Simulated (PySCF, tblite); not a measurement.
# C5H9BF3N: geometry, infrared bands and NMR shifts

Aim: predict the infrared bands and NMR shifts of C5H9BF3N (`C#C[B@H-](CC(F)(F)F)[NH2+]C`).

Computed with tblite 0.8.0 and PySCF 2.14.0, with density-fitted response routines of our own, on a single molecule in the gas phase. Atoms count from 0, in the outputs and in this text.

### 1 The starting structure

19 atoms, charge 0, multiplicity 1; geometry from: force field or distance geometry start.

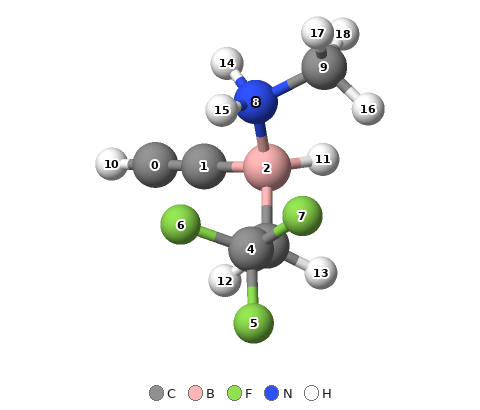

As it starts; carbon grey, boron pink, fluorine green, nitrogen blue, hydrogen white, atoms numbered.

### 2 Relaxing the molecule with GFN2-xTB

Job settings and geometry (Å):

```
{"job": {"kind": "relax", "xc": "GFN2-xTB", "basis": "xTB"}, "charge": 0, "multiplicity": 1}
C      0.110700     2.811500     1.366400
C      0.139400     1.864900     0.621700
B      0.190000     0.632300    -0.335300
C     -1.287100     0.311300    -0.722700
C     -1.805300    -1.038400    -0.303800
F     -3.119700    -1.095400    -0.753700
F     -1.817900    -1.085000     1.074000
F     -1.171500    -2.105100    -0.885500
N      1.004200    -0.427200     0.359000
C      1.868800    -1.130500    -0.557700
H      0.073900     3.650500     2.029800
H      0.772900     0.970100    -1.308300
H     -1.965000     1.078600    -0.280600
H     -1.410700     0.388500    -1.832700
H      1.653200     0.117100     1.008100
H      0.473800    -1.069900     0.985100
H      1.357600    -1.286800    -1.541800
H      2.177300    -2.104300    -0.132100
H      2.745600    -0.472800    -0.782400
```

Launch:

```sh
OMP_NUM_THREADS=1 python probes_run.py task.json out
```

This one command runs all jobs of the session in turn.

**Question.** This job is followed by: GFN2-xTB harmonic vibrations, gas phase; GIAO PBE0/pcSseg-1 NMR shielding, non-relativistic, gas phase. Predict these results of the whole session: strongest single infrared mode (GFN2-xTB); zero-point energy (GFN2-xTB); 13C shifts against TMS (PBE0/pcSseg-1); 1H shifts against TMS (PBE0/pcSseg-1, means over atoms taken as alike); 11B shifts against BF3·OEt2 (PBE0/pcSseg-1); 19F shifts against CFCl3 (PBE0/pcSseg-1, means over atoms taken as alike); 15N shifts against NH3 (PBE0/pcSseg-1).

As calculated:

| quantity | value |
| --- | --- |
| strongest single infrared mode (GFN2-xTB) | 1011 cm⁻¹, 246 km/mol |
| zero-point energy (GFN2-xTB) | 87.5 kcal/mol |
| 13C shifts against TMS (PBE0/pcSseg-1) | 141.9, 100.1, 95.6, 31.2, 25.5 ppm |
| 1H shifts against TMS (PBE0/pcSseg-1, means over atoms taken as alike) | 3.68, 2.89, 2.66, 2.37, 1.80, 1.51, 1.41 ppm |
| 11B shifts against BF3·OEt2 (PBE0/pcSseg-1) | -21.5 ppm |
| 19F shifts against CFCl3 (PBE0/pcSseg-1, means over atoms taken as alike) | -71.2 ppm |
| 15N shifts against NH3 (PBE0/pcSseg-1) | 57.0 ppm |

In words: Over 156 steps the energy fell by 0.947 eV; of the close pairs, B2–N8 changed most, 1.506 to 1.647 Å. All 51 modes are real, so the xTB geometry is a minimum. The strongest single mode, at 1011 cm⁻¹, moves mainly C4. Unscaled tight-binding wavenumbers are off by several per cent, some by more. Its intensities can rank the bands wrongly. At PBE0/pcSseg-1: The largest span, 316 ppm, is at C1, where the paramagnetic term is -172 ppm.

Wall times with 19 atoms in the input: PBE0/pcSseg-1 NMR shielding in PySCF, 48 s, on one thread of Arm Neoverse V1. Time covers all that its run computed. The hosts were shared, so the times are rough.
